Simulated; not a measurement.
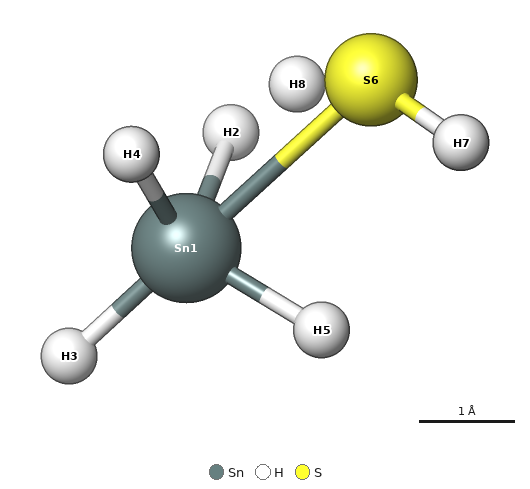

Fig. 1: The starting structure (ball-and-stick view, seen at a tilt; atoms are numbered from 1 in the order of the input). Sticks mark near contacts.

**Run report: SnH6S, geometry relaxation**

- system: SnH6S
- method: RKS PBE0-D4/def2-SVP

The input holds or restrains some coordinates. It belongs to a series of runs on one base structure; here: pulled along the bonds that form and break, towards end B. Figures and captions count atoms from 1; the log counts them from 0 in places.

What the program printed
```
The last accepted step is kept in [file] (removed where the run ends without a failure and the disk answers)
Engine: dft, aarch64-unknown-linux-gnu
Functional definition: PBE0
  parameter a = 0.25
  parameter kappa = 0.804
  parameter beta = 0.06672455060314922
  exchange = (1 - a)*pbe_x(kappa = kappa, mu = beta*pi^2/3) + a*exact_x
  correlation = pbe_c(beta = beta)
874 factors; integrals over basis functions are off by at most 5.2e-4 eV
mean field evaluation 1: about -16751.1790 eV, gradient 2.1e1 eV
mean field evaluation 2: about -16738.6497 eV, gradient 5.6e1 eV
mean field evaluation 4: about -16752.7135 eV, gradient 1.4e0 eV
mean field evaluation 8: about -16752.7195 eV, gradient 3.3e-2 eV
mean field -16752.71947028 eV, -615.6510851316 hartree, gradient 5.7e-5 eV, S^2 0.000000; 0 other end points of the search recorded, 0 dependent functions left out
the calculation of the forces begins
reference -16752.71949891 eV, -615.6510861836 hartree; 22, 22 occupied and 52, 52 virtual orbitals, 874 factors
relax step   1: F+E_penalty+E_count = -16752.85924068 eV  Δ(F+E_penalty+E_count) = +0.000e0 eV  max|allowed force component| = 1.654e0 eV/Å  E_restraint = 19.69413627 eV  max|allowed force component, restraints' pulls added| = 2.632e1 eV/Å  Δτ_max = 0.0000 Å  (25 SCF iters, accepted)
  distance Sn 0 - S 5 = 2.7400 Å
  distance H 7 - H 1 = 1.0315 Å
  distance Sn 0 - H 1 = 2.0900 Å
  distance H 7 - S 5 = 1.9979 Å
these checks for a lower state are left out or cut short: starts, cluster_reference, orbital_swaps, neighbouring_geometries, increment
874 factors; integrals over basis functions are off by at most 4.7e-4 eV
mean field evaluation 16: about -16752.5578 eV, gradient 1.5e1 eV
mean field -16753.36494321 eV, -615.6748058242 hartree, gradient 6.6e-5 eV, S^2 0.000000; 0 other end points of the search recorded, 0 dependent functions left out
[... from here on the field's lines of each further geometry are left out, up to the last ...]
relax step   2: F+E_penalty+E_count = -16753.49070329 eV  Δ(F+E_penalty+E_count) = -6.315e-1 eV  max|allowed force component| = 1.145e0 eV/Å  E_restraint = 6.96284962 eV  max|allowed force component, restraints' pulls added| = 1.454e1 eV/Å  Δτ_max = 0.1946 Å  (32 SCF iters, accepted)
relax step   3: F+E_penalty+E_count = -16753.75388547 eV  Δ(F+E_penalty+E_count) = -2.632e-1 eV  max|allowed force component| = 3.318e0 eV/Å  E_restraint = 1.00735702 eV  max|allowed force component, restraints' pulls added| = 6.108e0 eV/Å  Δτ_max = 0.1940 Å  (35 SCF iters, accepted)
relax step   4: F+E_penalty+E_count = -16754.60031783 eV  Δ(F+E_penalty+E_count) = -8.464e-1 eV  max|allowed force component| = 3.339e0 eV/Å  E_restraint = 0.07624439 eV  max|allowed force component, restraints' pulls added| = 2.542e0 eV/Å  Δτ_max = 0.1946 Å  (27 SCF iters, accepted)
relax step   5: F+E_penalty+E_count = -16755.22694842 eV  Δ(F+E_penalty+E_count) = -6.266e-1 eV  max|allowed force component| = 2.452e0 eV/Å  E_restraint = 0.04337958 eV  max|allowed force component, restraints' pulls added| = 1.030e0 eV/Å  Δτ_max = 0.1948 Å  (25 SCF iters, accepted)
relax step   6: F+E_penalty+E_count = -16755.67810989 eV  Δ(F+E_penalty+E_count) = -4.512e-1 eV  max|allowed force component| = 1.557e0 eV/Å  E_restraint = 0.06954912 eV  max|allowed force component, restraints' pulls added| = 6.945e-1 eV/Å  Δτ_max = 0.1950 Å  (25 SCF iters, accepted)
relax step   7: F+E_penalty+E_count = -16755.99420826 eV  Δ(F+E_penalty+E_count) = -3.161e-1 eV  max|allowed force component| = 1.275e0 eV/Å  E_restraint = 0.07897584 eV  max|allowed force component, restraints' pulls added| = 1.031e0 eV/Å  Δτ_max = 0.1905 Å  (24 SCF iters, accepted)
relax step   8: F+E_penalty+E_count = -16756.19250487 eV  Δ(F+E_penalty+E_count) = -1.983e-1 eV  max|allowed force component| = 1.439e0 eV/Å  E_restraint = 0.06923124 eV  max|allowed force component, restraints' pulls added| = 6.420e-1 eV/Å  Δτ_max = 0.1950 Å  (24 SCF iters, accepted)
relax step   9: F+E_penalty+E_count = -16756.29056296 eV  Δ(F+E_penalty+E_count) = -9.806e-2 eV  max|allowed force component| = 1.158e0 eV/Å  E_restraint = 0.07871427 eV  max|allowed force component, restraints' pulls added| = 8.880e-1 eV/Å  Δτ_max = 0.2000 Å  (24 SCF iters, accepted)
the calculation of the forces begins
reference -16756.17966864 eV, -615.7782450759 hartree; 22, 22 occupied and 52, 52 virtual orbitals, 874 factors
relax step  10: F+E_penalty+E_count = -16756.30265962 eV  Δ(F+E_penalty+E_count) = -1.210e-2 eV  max|allowed force component| = 1.631e0 eV/Å  E_restraint = 0.05295583 eV  max|allowed force component, restraints' pulls added| = 1.235e-1 eV/Å  Δτ_max = 0.1844 Å  (25 SCF iters, accepted)
```

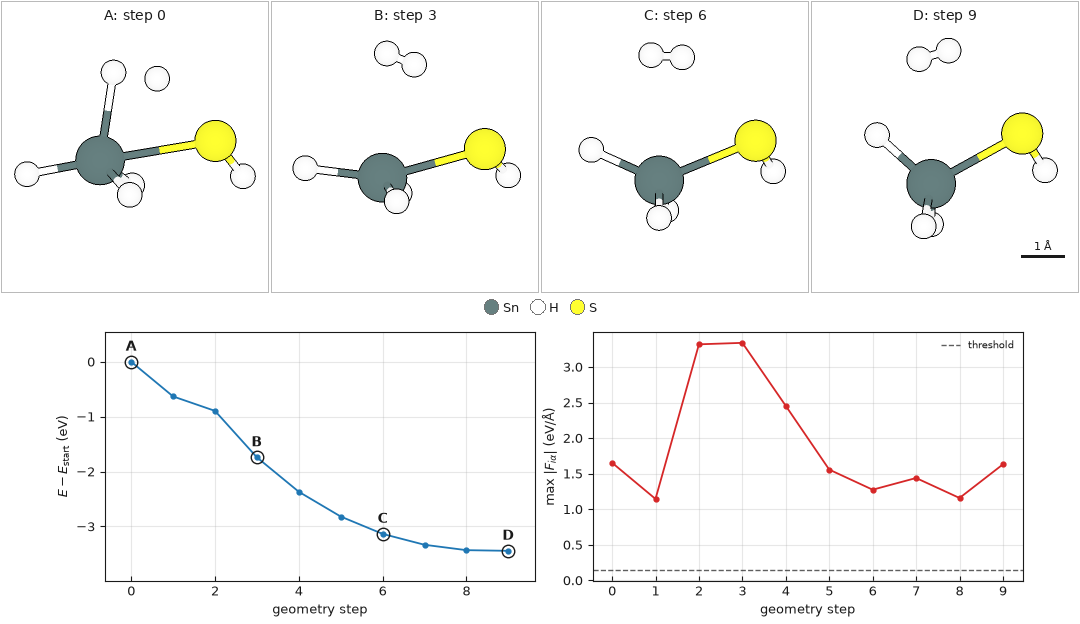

Fig. 2: Frames of the restrained relaxation (ball-and-stick view, seen at a tilt) above the curves, on which the letters mark them (the first geometry is step 0 here and step 1 in the log).

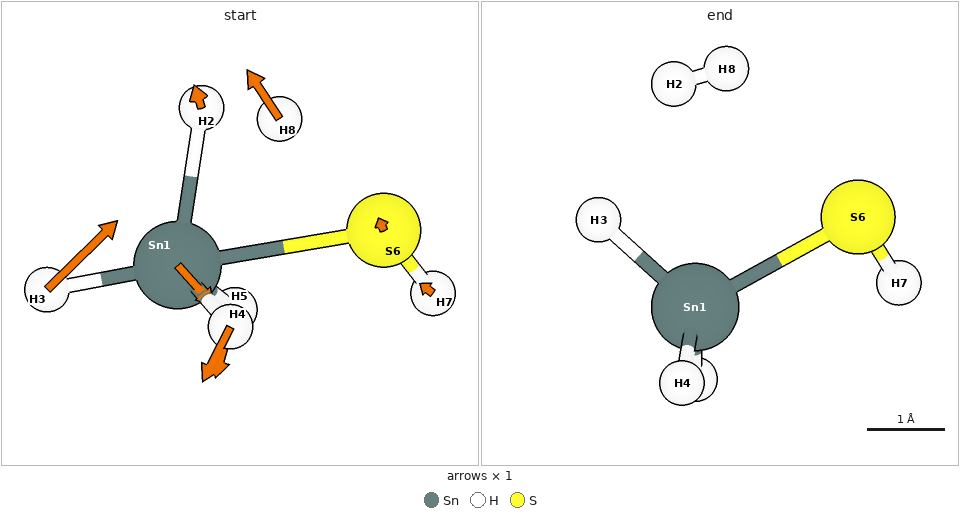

Fig. 3: Before (left) and after (right) the restrained relaxation, at one scale (ball-and-stick view, seen at a tilt). The orange arrows give the displacements, at true length. The largest move after the best rigid fit is that of H3, 1.31 Å. By element the largest moves are H 1.31 Å, Sn 0.74 Å, S 0.20 Å. Distances before and after: Sn1–H2 2.090 → 2.949 Å, H2–H8 1.031 → 0.718 Å, Sn1–S6 2.740 → 2.437 Å, S6–H7 1.400 → 1.350 Å. New bonds form: H2–H8 (1.03 → 0.72 Å). Among the angles that change: H3–Sn1–S6 178.9° → 109.0°, H4–Sn1–S6 70.0° → 110.7°, H5–Sn1–S6 70.0° → 106.6°. After 9 geometry steps the energy has fallen by 3.443 eV. Largest force component: 1.7 eV/Å at the start, 1.6 eV/Å at the end. (Atoms are counted from 1 in the order of the input.)

```
  distance Sn 0 - S 5 = 2.4371 Å
  distance H 7 - H 1 = 0.7183 Å
  distance Sn 0 - H 1 = 2.9493 Å
  distance H 7 - S 5 = 2.6056 Å
874 factors; integrals over basis functions are off by at most 3.6e-4 eV
mean field -16756.17964049 eV, -615.7782440416 hartree, gradient 1.5e-5 eV, S^2 0.000000; 1 other end points of the search recorded, 0 dependent functions left out
the calculation of the forces begins
reference -16756.17966864 eV, -615.7782450759 hartree; 22, 22 occupied and 52, 52 virtual orbitals, 874 factors
Total energy: -16756.30268777 eV, -615.7827659456 hartree
Atom 0 at    -0.569451     0.008109    -0.468241 Å, force    -0.011882    -0.100771    -0.132451 eV/Å
Atom 1 at     0.143989     0.090351     2.392281 Å, force     1.631157     0.240492    -0.440015 eV/Å
Atom 2 at     0.854519    -0.115851     0.464307 Å, force     0.018873     0.011183    -0.064921 eV/Å
Atom 3 at    -0.559456     1.460380    -1.366440 Å, force    -0.041716     0.068251    -0.006372 eV/Å
Atom 4 at    -0.697345    -1.340675    -1.512446 Å, force    -0.044596    -0.017643    -0.041787 eV/Å
Atom 5 at    -2.501369    -0.076171     1.015086 Å, force     0.027537    -0.029765    -0.206834 eV/Å
Atom 6 at    -3.150549    -0.911805     0.176181 Å, force    -0.088645     0.012675     0.003538 eV/Å
Atom 7 at    -0.505939     0.012863     2.688272 Å, force    -1.490728    -0.184421     0.888842 eV/Å
Dipole moment:     0.131851    -0.098108    -0.279878 e Å
```

Trajectory as extended XYZ (Å, eV, eV/Å), 10 frames, from step=1 to step=10
```
8
Properties=species:S:1:pos:R:3:forces:R:3 step=1 energy=-16752.85924
Sn    0.0000    0.0000    0.0000   -1.6536   0.0651  -1.4855
H     0.0000    0.0000    2.0900   -1.3064   0.1313  -0.1571
H     1.6408    0.0000   -0.5794    0.2594   0.0479   0.8376
H    -0.8195    1.4198   -0.5794    0.9968   0.0262  -0.1272
H    -0.8195   -1.4198   -0.5794    0.9760  -0.0905  -0.0568
S    -2.6002    0.0000    0.8640   -1.1465   0.4259   0.6864
H    -3.3558   -0.8728    0.0720    0.8800   0.1667   0.9852
H    -1.0314    0.0000    2.1012    0.9943  -0.7727  -0.6826
8
Properties=species:S:1:pos:R:3:forces:R:3 step=2 energy=-16753.49070
Sn   -0.0978    0.0007   -0.1672   -0.8155  -0.1610  -0.8553
H    -0.0588    0.0017    2.2755   -0.5151   0.1090   0.2167
H     1.6405    0.0006   -0.5690   -0.4146  -0.0517   1.1451
H    -0.8117    1.4273   -0.5855    0.3926   1.0255  -0.7333
H    -0.8119   -1.4280   -0.5845    0.4334  -1.0246  -0.9563
S    -2.6186    0.0174    0.7721   -0.5791   0.4245   0.9149
H    -3.3553   -0.8828    0.0726    0.4635  -0.1682   0.0553
H    -0.8719   -0.0097    2.1750    1.0348  -0.1535   0.2128
8
Properties=species:S:1:pos:R:3:forces:R:3 step=3 energy=-16753.75388
Sn   -0.2243   -0.0051   -0.3141    0.5839  -0.0901  -0.1680
H    -0.0569    0.0019    2.4374    3.3178   0.0925   0.7966
H     1.6102   -0.0033   -0.5262   -1.0106  -0.0833   0.9668
H    -0.8121    1.4736   -0.6196    0.1936   1.4564  -0.9543
H    -0.8103   -1.4758   -0.6321    0.1002  -1.5555  -1.3121
S    -2.6067    0.0298    0.6736   -0.4959   0.9854   1.3756
H    -3.3464   -0.8917    0.0562    0.2665  -0.7338  -0.2962
H    -0.7391   -0.0022    2.3137   -2.9555  -0.0716  -0.4085
8
Properties=species:S:1:pos:R:3:forces:R:3 step=4 energy=-16754.60032
Sn   -0.3462   -0.0154   -0.3565    0.1027   0.0354  -0.3148
H    -0.0128    0.0112    2.5440    3.3385   0.1473   0.9259
H     1.4727   -0.0170   -0.4107   -0.8730  -0.1034   0.8435
H    -0.7708    1.5815   -0.7271    0.4243   0.2883  -0.8483
H    -0.7861   -1.5915   -0.7868    0.2133  -0.2459  -0.9296
S    -2.6173    0.0974    0.6778   -0.4686   0.3633   0.9638
H    -3.2426   -0.9269    0.0678    0.3486  -0.3381  -0.0238
H    -0.6824   -0.0120    2.3804   -3.0858  -0.1469  -0.6167
8
Properties=species:S:1:pos:R:3:forces:R:3 step=5 energy=-16755.22695
Sn   -0.4389   -0.0040   -0.3540    0.2498   0.0448  -0.5169
H     0.0333    0.0199    2.5607    2.4523   0.1858   0.6184
H     1.3499   -0.0364   -0.2607   -0.7271  -0.0651   0.8048
H    -0.7008    1.6085   -0.8783    0.2134  -0.1155  -0.6627
H    -0.7580   -1.5905   -0.9309    0.0557   0.1841  -0.6506
S    -2.6396    0.1091    0.7473   -0.3209  -0.0891   0.5705
H    -3.1748   -0.9516    0.0887    0.3149   0.0453   0.1473
H    -0.6566   -0.0278    2.4162   -2.2381  -0.1904  -0.3107
8
Properties=species:S:1:pos:R:3:forces:R:3 step=6 energy=-16755.67811
Sn   -0.4800    0.0051   -0.3696    0.1746   0.0604  -0.5389
H     0.0750    0.0292    2.5295    1.5572   0.1647   0.2688
H     1.2600   -0.0478   -0.0881   -0.6052  -0.0390   0.6462
H    -0.6743    1.5884   -1.0194    0.1380  -0.2567  -0.4818
H    -0.7615   -1.5489   -1.0632    0.0350   0.3031  -0.4577
S    -2.6283    0.0998    0.8095   -0.1685  -0.2443   0.3038
H    -3.1309   -0.9560    0.1108    0.2209   0.1776   0.2072
H    -0.6455   -0.0425    2.4794   -1.3521  -0.1658   0.0525
8
Properties=species:S:1:pos:R:3:forces:R:3 step=7 energy=-16755.99421
Sn   -0.5093    0.0142   -0.3926    0.1066   0.0334  -0.4040
H     0.1030    0.0356    2.4925    1.2747   0.1614   0.1294
H     1.1671   -0.0559    0.0780   -0.4791  -0.0151   0.4548
H    -0.6497    1.5483   -1.1459    0.0794  -0.1722  -0.3494
H    -0.7589   -1.4902   -1.1821    0.0153   0.2087  -0.3472
S    -2.6076    0.0765    0.8649   -0.0061  -0.1548   0.1646
H    -3.1082   -0.9513    0.1344    0.0878   0.0938   0.1354
H    -0.6220   -0.0501    2.5399   -1.0786  -0.1552   0.2164
8
Properties=species:S:1:pos:R:3:forces:R:3 step=8 energy=-16756.19250
Sn   -0.5284    0.0203   -0.4108    0.0282  -0.0074  -0.3755
H     0.1275    0.0432    2.4685    1.4391   0.2106   0.0295
H     1.0680   -0.0595    0.2458   -0.3530  -0.0033   0.2300
H    -0.6260    1.5031   -1.2622    0.0598  -0.0943  -0.1809
H    -0.7531   -1.4286   -1.3005    0.0309   0.1268  -0.1976
S    -2.5811    0.0490    0.9102    0.0527  -0.0498   0.0850
H    -3.1079   -0.9462    0.1620    0.0106   0.0139   0.0514
H    -0.5846   -0.0541    2.5758   -1.2682  -0.1966   0.3581
8
Properties=species:S:1:pos:R:3:forces:R:3 step=9 energy=-16756.29056
Sn   -0.5213    0.0225   -0.4966   -0.1064   0.0053  -0.2596
H     0.0232    0.0226    2.4006    1.1584   0.1402  -0.2616
H     0.9800   -0.0656    0.3389   -0.2012  -0.0126   0.0309
H    -0.5759    1.4797   -1.4047    0.0401  -0.0914   0.0093
H    -0.7324   -1.3631   -1.4880    0.0428   0.0766  -0.0070
S    -2.4733    0.0422    0.9640   -0.1261  -0.0977  -0.1523
H    -3.0840   -0.9664    0.3001    0.0263   0.0782  -0.0272
H    -0.6020   -0.0447    2.7748   -0.8338  -0.0987   0.6676
8
Properties=species:S:1:pos:R:3:forces:R:3 step=10 energy=-16756.30266
Sn   -0.5695    0.0081   -0.4682   -0.0119  -0.1008  -0.1325
H     0.1440    0.0904    2.3923    1.6312   0.2405  -0.4400
H     0.8545   -0.1159    0.4643    0.0189   0.0112  -0.0649
H    -0.5595    1.4604   -1.3664   -0.0417   0.0683  -0.0064
H    -0.6973   -1.3407   -1.5124   -0.0446  -0.0176  -0.0418
S    -2.5014   -0.0762    1.0151    0.0275  -0.0298  -0.2068
H    -3.1505   -0.9118    0.1762   -0.0886   0.0127   0.0035
H    -0.5059    0.0129    2.6883   -1.4907  -0.1844   0.8888
```

This output came from the following input.

Input
```yaml
crystal:
  periodic: [false, false, false]
  atoms:
    - { symbol: Sn, position_ang: [0.0, 0.0, 0.0] }
    - { symbol: H, position_ang: [0.0, 0.0, 2.09] }
    - { symbol: H, position_ang: [1.6408, 0.0, -0.5794] }
    - { symbol: H, position_ang: [-0.8195, 1.4198, -0.5794] }
    - { symbol: H, position_ang: [-0.8195, -1.4198, -0.5794] }
    - { symbol: S, position_ang: [-2.6002, 0.0, 0.864] }
    - { symbol: H, position_ang: [-3.3558, -0.8728, 0.072] }
    - { symbol: H, position_ang: [-1.0314, 0.0, 2.1012] }
basis:
  gaussian: { orbitals: def2-SVP }
hamiltonian:
  xc: pbe0
  dispersion: d4
relax:
  f_tol: 0.15
  max_steps: 25
  restrain:
    - { distance: [0, 5], at: 2.44, k: 30.0 }
    - { distance: [7, 1], at: 0.66, k: 30.0 }
    - { distance: [0, 1], at: 2.94, k: 30.0 }
    - { distance: [7, 5], at: 2.6, k: 30.0 }
```

Run as:
```bash
dft run input.yaml --threads 1 --pin off --max-ram 2048MiB --backend cpu --events-out ev --progress --plain --runs-dir out
```

Key numbers

- outcome: converged under the restraints of the input
- total energy: −16756.3027 eV
- mean-field energy: −16756.1797 eV
- largest force (length of the vector) at the end, held atoms and coordinates included: 1.745 eV/Å
- hardware: 1 thread of Arm Neoverse V1, 24 GiB of memory available, shared host
- wall time: 32 s
- peak memory: 0.15 GiB
